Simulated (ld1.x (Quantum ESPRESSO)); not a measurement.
# Pseudopotential generation for S: TM, PBE

Aim: build the potential from the settings below, then test how well it stands in for the atom: other configurations, scattering, ghost states and the plane-wave cutoff that it needs.

Method: ld1.x (Quantum ESPRESSO) 7.5, PBE, scalar-relativistic.

### Step 1. The design

Typed settings, in words:

```json
{"element": "sulfur (S, Z = 16)", "type": "norm-conserving Troullier–Martins (Kleinman–Bylander form)", "frozen core": "[Ne]", "valence charge": "6", "reference configuration": "3s2 3p3 (charge +1)", "partial waves": "3s (bound): rc 1.00 bohr; 3p (bound): rc 1.35 bohr", "local potential": "all-electron potential smoothed inside 0.75 bohr (lloc = -1)", "core correction": "not asked for"}
```

### Step 2. Generation

Input file S.in:

```
 &input
   title='S', zed=16., rel=1, dft='PBE', iswitch=3,
   config='[Ne] 3s2 3p3',
   nld=2, rlderiv=1.50, eminld=-4.0, emaxld=5.0, deld=0.02
 /
 &inputp
   pseudotype=2, tm=.true., lloc=-1, rcloc=0.75,
   nlcc=.false.,
   file_pseudopw='S.UPF', file_wfcaegen='ae.wfc', file_wfcncgen='nc.wfc', file_beta='beta', file_chi='chi'
 /
2
3S  1  0   2.00   0.00  1.00  1.00  0.0
3P  2  1   3.00   0.00  1.35  1.35  0.0
 &test
   configts(1)='3s2 3p3'
 /
```

The run is started by

```console
$ ld1.x < S.in > S.out
```

What the program wrote to S.out (without the banner and most projector matrices):

```text
     Program LD1 v.7.5
     --------------------------- All-electron run ----------------------------

     S
     scalar relativistic calculation

     atomic number is 16.00
     dft =PBE   lsd =0 sic =0 latt =0  beta=0.20 tr2=1.0E-14
     Exchange-correlation= PBE
                           (   1   4   3   4   0   0   0)
     mesh =1151 r(mesh) =  99.72449 a.u. xmin = -7.00 dx = 0.01250
     1 Ry =  13.60569312 eV, c = 137.03599908

     n l     nl                  e(Ry)          e(Ha)          e(eV)
     1 0     1S 1( 2.00)      -177.7138       -88.8569     -2417.9200
     2 0     2S 1( 2.00)       -16.4232        -8.2116      -223.4495
     2 1     2P 1( 6.00)       -12.3678        -6.1839      -168.2722
     3 0     3S 1( 2.00)        -2.0308        -1.0154       -27.6301
     3 1     3P 1( 3.00)        -1.2345        -0.6172       -16.7959

     final scf error:  3.2E-15 reached in  24 iterations

     Etot =    -797.228269 Ry,    -398.614134 Ha,  -10846.843170 eV

     Ekin =     800.311915 Ry,     400.155958 Ha,   10888.798319 eV
     Encl =   -1888.907121 Ry,    -944.453561 Ha,  -25699.890626 eV
     Eh   =     341.659497 Ry,     170.829749 Ha,    4648.514272 eV
     Exc  =     -50.292560 Ry,     -25.146280 Ha,    -684.265136 eV

     normalization and overlap integrals

     s(1S/1S) =  1.000000  <r> =   0.0969  <r2> =    0.0126  r(max) =   0.0633
     s(2S/2S) =  1.000000  <r> =   0.4788  <r2> =    0.2728  r(max) =   0.3877
     s(2P/2P) =  1.000000  <r> =   0.4423  <r2> =    0.2445  r(max) =   0.3254
     s(3S/3S) =  1.000000  <r> =   1.6367  <r2> =    3.0931  r(max) =   1.3874
     s(3P/3P) =  1.000000  <r> =   1.8954  <r2> =    4.2337  r(max) =   1.5526

     ------------------------ End of All-electron run ------------------------

     --------------------- Generating NC pseudopotential ---------------------

      Generating local potential from pseudized AE potential:
      Matching radius rcloc =   0.7500

      Local pseudo, rcloc= 0.743 Estimated cut-off energy=    42.88 Ry

      Wfc   3S  rcut= 1.002  Using Troullier-Martins method

      Wfc   3P  rcut= 1.353  Using Troullier-Martins method

     ------------------- End of pseudopotential generation -------------------

     [... the all-electron block is printed once more ...]


     Computing logarithmic derivative in   1.50483
     Computing logarithmic derivative in   1.50483
     Computing the partial wave expansion
     R is outside the sphere for l=    0 j= 0.00
     R is outside the sphere for l=    1 j= 0.00

     ---------------------- Testing the pseudopotential ----------------------

     S
     scalar relativistic calculation

     atomic number is 16.00   valence charge is  6.00
     dft =PBE   lsd =0 sic =0 latt =0  beta=0.20 tr2=1.0E-14
     mesh =1151 r(mesh) =  99.72449 xmin = -7.00 dx = 0.01250

     n l     nl             e AE (Ry)        e PS (Ry)    De AE-PS (Ry)
     1 0     3S   1( 2.00)       -2.03078       -2.03076       -0.00002
     2 1     3P   1( 3.00)       -1.23448       -1.23447       -0.00000

     eps = 1.4E-16  iter =  6

     Etot =    -797.228269 Ry,    -398.614134 Ha,  -10846.843170 eV
     Etotps =   -19.298532 Ry,      -9.649266 Ha,    -262.569902 eV

     Ekin =       6.917494 Ry,       3.458747 Ha,      94.117295 eV
     Encl =     -40.314113 Ry,     -20.157056 Ha,    -548.501446 eV
     Ehrt =      12.568865 Ry,       6.284432 Ha,     171.008115 eV
     Ecxc =      -3.543314 Ry,      -1.771657 Ha,     -48.209238 eV
     Epseu=       5.072536 Ry,       2.536268 Ha,      69.015372 eV

     ---------------------- End of pseudopotential test ----------------------
```

Wall time 2.1 s (1 thread of Neoverse-N1, shared host). This counts the later configuration tests of the new file too.

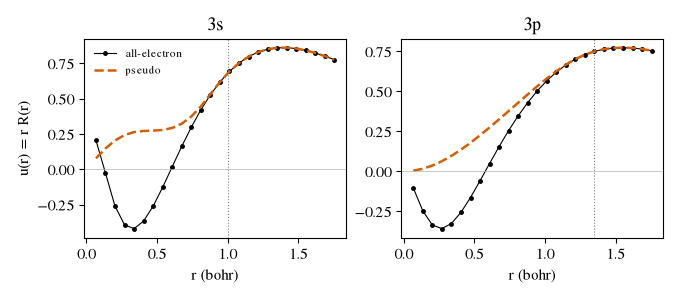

Bound waves of the atom and their pseudo partners (3s, 3p), with the matching radii dotted. The curves join 26 sampled radii.

### Step 3. Transferability test

Input file S.test.in:

```
 &input
   title='S', zed=16., rel=1, dft='PBE', iswitch=2,
   config='[Ne] 3s2 3p3'
 /
 &test
   file_pseudo='S.UPF', nconf=8,
   configts(1)='3s2 3p3',
   configts(2)='3s2 3p4',
   configts(3)='3s2 3p2',
   configts(4)='3s2 3p1',
   configts(5)='3s0 3p6',
   configts(6)='3s1 3p4',
   configts(7)='3s2 3p0',
   configts(8)='3s2 3p4.3'
 /
```

The run is started by

```console
$ ld1.x < S.test.in > S.test.out
```

S.test.out, the pseudopotential blocks:

```text
     ---------------------- Testing the pseudopotential ----------------------

     S
     scalar relativistic calculation

     atomic number is 16.00   valence charge is  6.00
     dft =PBE   lsd =0 sic =0 latt =0  beta=0.20 tr2=1.0E-14
     mesh =1151 r(mesh) =  99.72449 xmin = -7.00 dx = 0.01250

     n l     nl             e AE (Ry)        e PS (Ry)    De AE-PS (Ry)
     1 0     3S   1( 2.00)       -2.03078       -2.03076       -0.00002
     2 1     3P   1( 3.00)       -1.23448       -1.23447       -0.00000

     eps = 4.9E-17  iter =  6

     Etot =    -797.228269 Ry,    -398.614134 Ha,  -10846.843171 eV
     Etotps =   -19.298532 Ry,      -9.649266 Ha,    -262.569901 eV

     Ekin =       6.917494 Ry,       3.458747 Ha,      94.117295 eV
     Encl =     -40.314113 Ry,     -20.157056 Ha,    -548.501446 eV
     Ehrt =      12.568865 Ry,       6.284432 Ha,     171.008115 eV
     Ecxc =      -3.543314 Ry,      -1.771657 Ha,     -48.209238 eV
     Epseu=       5.072536 Ry,       2.536268 Ha,      69.015372 eV

     ---------------------- End of pseudopotential test ----------------------

     ---------------------- Testing the pseudopotential ----------------------

     S
     [...]
     n l     nl             e AE (Ry)        e PS (Ry)    De AE-PS (Ry)
     1 0     3S   1( 2.00)       -1.26832       -1.26804       -0.00028
     2 1     3P   1( 4.00)       -0.51514       -0.51515        0.00001

     eps = 5.7E-15  iter = 14

     Etot =    -798.093271 Ry,    -399.046635 Ha,  -10858.612127 eV
     Etotps =   -20.163579 Ry,     -10.081790 Ha,    -274.339471 eV
     dEtot_ae =      -0.865002 Ry
     dEtot_ps =      -0.865047 Ry,   Delta E=       0.000045 Ry

     [...]
     ---------------------- End of pseudopotential test ----------------------

     ---------------------- Testing the pseudopotential ----------------------

     S
     [...]
     n l     nl             e AE (Ry)        e PS (Ry)    De AE-PS (Ry)
     1 0     3S   1( 2.00)       -2.89551       -2.89582        0.00031
     2 1     3P   1( 2.00)       -2.05644       -2.05671        0.00027

     eps = 7.0E-15  iter = 12

     Etot =    -795.590456 Ry,    -397.795228 Ha,  -10824.559602 eV
     Etotps =   -17.660509 Ry,      -8.830255 Ha,    -240.283470 eV
     dEtot_ae =       1.637812 Ry
     dEtot_ps =       1.638022 Ry,   Delta E=      -0.000210 Ry

     [...]
     ---------------------- End of pseudopotential test ----------------------

     ---------------------- Testing the pseudopotential ----------------------

     S
     [...]
     n l     nl             e AE (Ry)        e PS (Ry)    De AE-PS (Ry)
     1 0     3S   1( 2.00)       -3.83970       -3.83981        0.00011
     2 1     3P   1( 1.00)       -2.96012       -2.96073        0.00061

     eps = 4.1E-15  iter = 14

     Etot =    -793.088429 Ry,    -396.544214 Ha,  -10790.517782 eV
     Etotps =   -15.157858 Ry,      -7.578929 Ha,    -206.233171 eV
     dEtot_ae =       4.139840 Ry
     dEtot_ps =       4.140673 Ry,   Delta E=      -0.000834 Ry

     [...]
     ---------------------- End of pseudopotential test ----------------------

     ---------------------- Testing the pseudopotential ----------------------

     S
     [...]
     n l     nl             e AE (Ry)        e PS (Ry)    De AE-PS (Ry)
     1 0     3S   1( 0.00)       -1.36416       -1.34570       -0.01847  !
     2 1     3P   1( 6.00)       -0.59357       -0.59369        0.00012

     eps = 4.6E-15  iter = 21

     Etot =    -796.568914 Ry,    -398.284457 Ha,  -10837.872201 eV
     Etotps =   -18.651155 Ry,      -9.325577 Ha,    -253.761889 eV
     dEtot_ae =       0.659354 Ry
     dEtot_ps =       0.647377 Ry,   Delta E=       0.011977 Ry

     [...]
     ---------------------- End of pseudopotential test ----------------------

     ---------------------- Testing the pseudopotential ----------------------

     S
     [...]
     n l     nl             e AE (Ry)        e PS (Ry)    De AE-PS (Ry)
     1 0     3S   1( 1.00)       -2.07941       -2.07526       -0.00416
     2 1     3P   1( 4.00)       -1.27665       -1.27658       -0.00007

     eps = 5.6E-15  iter = 15

     Etot =    -796.428698 Ry,    -398.214349 Ha,  -10835.964466 eV
     Etotps =   -18.500817 Ry,      -9.250409 Ha,    -251.716440 eV
     dEtot_ae =       0.799570 Ry
     dEtot_ps =       0.797715 Ry,   Delta E=       0.001855 Ry

     [...]
     ---------------------- End of pseudopotential test ----------------------

     ---------------------- Testing the pseudopotential ----------------------

     S
     [...]
     n l     nl             e AE (Ry)        e PS (Ry)    De AE-PS (Ry)
     1 0     3S   1( 2.00)       -4.84547       -4.84228       -0.00319
     2 1     3P   1( 0.00)       -3.92855       -3.92670       -0.00185

     eps = 1.4E-15  iter = 16

     Etot =    -789.648916 Ry,    -394.824458 Ha,  -10743.720824 eV
     Etotps =   -11.718231 Ry,      -5.859115 Ha,    -159.434655 eV
     dEtot_ae =       7.579353 Ry
     dEtot_ps =       7.580301 Ry,   Delta E=      -0.000948 Ry

     [...]
     ---------------------- End of pseudopotential test ----------------------

     ---------------------- Testing the pseudopotential ----------------------

     S
     [...]
     n l     nl             e AE (Ry)        e PS (Ry)    De AE-PS (Ry)
     1 0     3S   1( 2.00)       -1.06534       -1.06503       -0.00031
     2 1     3P   1( 4.30)       -0.32453       -0.32457        0.00004

     eps = 2.7E-15  iter = 14

     Etot =    -798.218869 Ry,    -399.109435 Ha,  -10860.320983 eV
     Etotps =   -20.289198 Ry,     -10.144599 Ha,    -276.048608 eV
     dEtot_ae =      -0.990601 Ry
     dEtot_ps =      -0.990667 Ry,   Delta E=       0.000066 Ry

     [...]
     ---------------------- End of pseudopotential test ----------------------
```

Energies count from the reference configuration 3s2 3p3; the error is all-electron less pseudo. The frozen-core shift comes from a second all-electron run, not shown, with the core orbitals held at their reference shape; it is that run's ΔE less the relaxed one.

```tsv
valence configuration	charge	ΔE all-electron (eV)	error AE − PS (meV)	frozen-core shift (meV)
3s2 3p4	0	-11.769	+0.6	+0.4
3s2 3p2	+2	22.284	-2.9	+4.2
3s2 3p1	+3	56.325	-11	+25
3s0 3p6	0	8.971	+163	+0.3
3s1 3p4	+1	10.879	+25	+0.4
3s2 3p0	+4	103.122	-13	+87
3s2 3p4.3	-0.3	-13.478	+0.9	+0.6
```

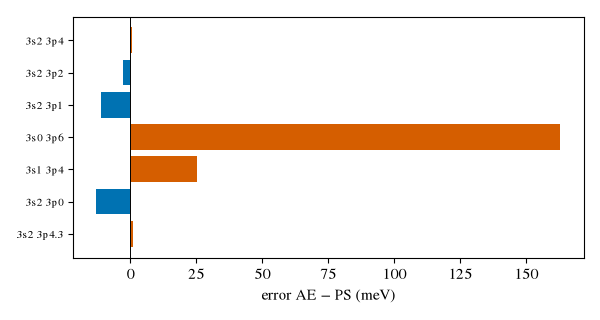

Error of the potential in each test configuration.

### Step 4. Logarithmic derivatives

Taken from the files of the generation run. The phase is arctan(r·u′/u) with u = r·R, unwrapped, with energies in Ry. A pole is an energy at which the radial function vanishes at the test radius. The pseudo phase is shifted by a multiple of π to meet the all-electron one at the reference energy. Levels narrower than the energy grid can be missing from the poles. The last column is the largest difference on the grid between −1 and +1 Ry.

| channel | radius (bohr) | reference (Ry) | poles AE | poles PS | window around the reference with phases within 0.05 rad (Ry) | largest difference near zero (rad) |
| --- | --- | --- | --- | --- | --- | --- |
| s | 1.50 | -2.03 | 3.70 | -3.74, 4.34 | above -3.0 | 0.021 |
| p | 1.50 | -1.23 | 4.75 | 3.56 | below 2.9 | 0.024 |

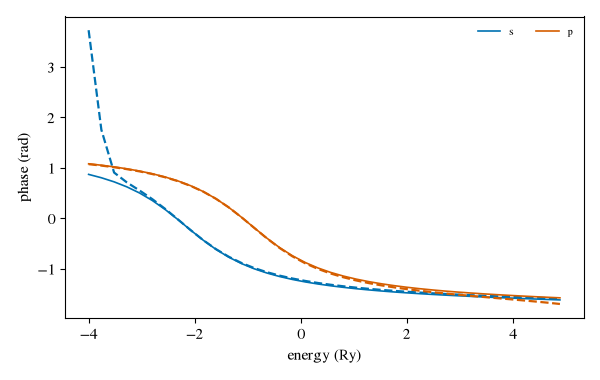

Phases by channel: all-electron solid, pseudo dashed.

### Step 5. Cutoff and ghost test in a Bessel basis

A separate test, outside the generator: the pseudo-atom's Hamiltonian at the reference potential is diagonalised in spherical Bessel functions j_l(qr) that vanish at 20 bohr, with q² up to the cutoff.

All-electron valence levels (Ry): 3s -2.0308, 3p -1.2345. The lowest levels of each channel (Ry) by cutoff; the last column sums, over occupied levels, occupation times the distance from the level at 400 Ry. A positive value at high cutoff is not a bound level.

| cutoff (Ry) | s #1 | s #2 | p #1 | d #1 | f #1 | Σ f·Δε (mRy) |
| --- | --- | --- | --- | --- | --- | --- |
| 8 | -1.8020 | -0.3556 | -1.2102 | -0.2409 | -0.0472 | 530.1 |
| 15 | -1.9565 | -0.3752 | -1.2329 | -0.2608 | -0.0472 | 153.0 |
| 25 | -2.0489 | -0.3862 | -1.2336 | -0.2732 | -0.0472 | 39.1 |
| 40 | -2.1029 | -0.3994 | -1.2338 | -0.2806 | -0.0472 | 146.4 |
| 55 | -2.5210 | -1.9163 | -1.2342 | -0.2831 | -0.0472 | 229.7 |
| 70 | -3.3939 | -2.0204 | -1.2344 | -0.2841 | -0.0472 | 20.8 |
| 90 | -3.7259 | -2.0269 | -1.2344 | -0.2846 | -0.0472 | 7.8 |
| 100 | -3.7592 | -2.0269 | -1.2344 | -0.2847 | -0.0472 | 7.6 |
| 140 | -3.7742 | -2.0294 | -1.2345 | -0.2848 | -0.0472 | 2.6 |
| 200 | -3.7792 | -2.0299 | -1.2345 | -0.2848 | -0.0472 | 1.5 |
| 230 | -3.7822 | -2.0303 | -1.2345 | -0.2848 | -0.0472 | 0.8 |
| 300 | -3.7832 | -2.0304 | -1.2345 | -0.2848 | -0.0472 | 0.5 |
| 400 | -3.7845 | -2.0307 | -1.2345 | -0.2848 | -0.0472 | 0.0 |

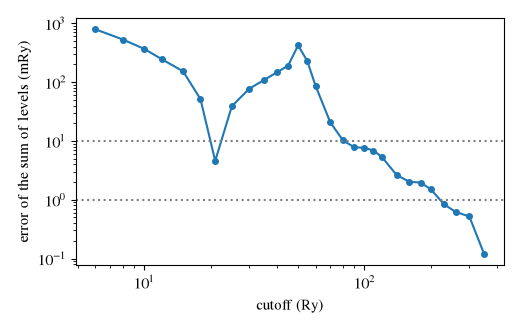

Occupation-weighted error of the valence levels against the cutoff; the dotted lines mark 10 and 1 mRy.

The sum stays within 10 mRy from 90 Ry and within 1 mRy from 230 Ry. The sum leaves out empty levels, which can need more. Ghost test: ghost state, bound below the all-electron valence or empty levels of the same l: s at -51.5 eV.

### Step 6. Results

| quantity | value |
| --- | --- |
| cutoffs for 10 and 1 mRy, occupied levels | 90 Ry and 230 Ry |
| bound ghosts | s at -51.49 eV |
| largest test error (AE − PS) | +163 meV, for 3s0 3p6 |
| largest phase difference near zero energy, channels read | 0.024 rad |

It has a bound ghost (s), a state that the atom doesn't have, and that rules the file out. By total energies transferability is poor: the largest error is 163 meV on 9.0 eV, for 3s0 3p6. Freezing the core alone would shift it much less, so the error comes from the pseudisation. By its cutoff, 90 Ry for the looser tolerance, it is hard. The tighter tolerance needs 230 Ry, and converged work needs a cutoff nearer that. The slowest occupied level is 3s: taken alone it needs 180 Ry to come within 1 mRy, against 25 Ry for 3p. Near zero energy the phases of the channels with partial waves agree within 0.024 rad. The pseudo curves have a pole with no partner nearby in the atom's: s at -3.74 Ry.
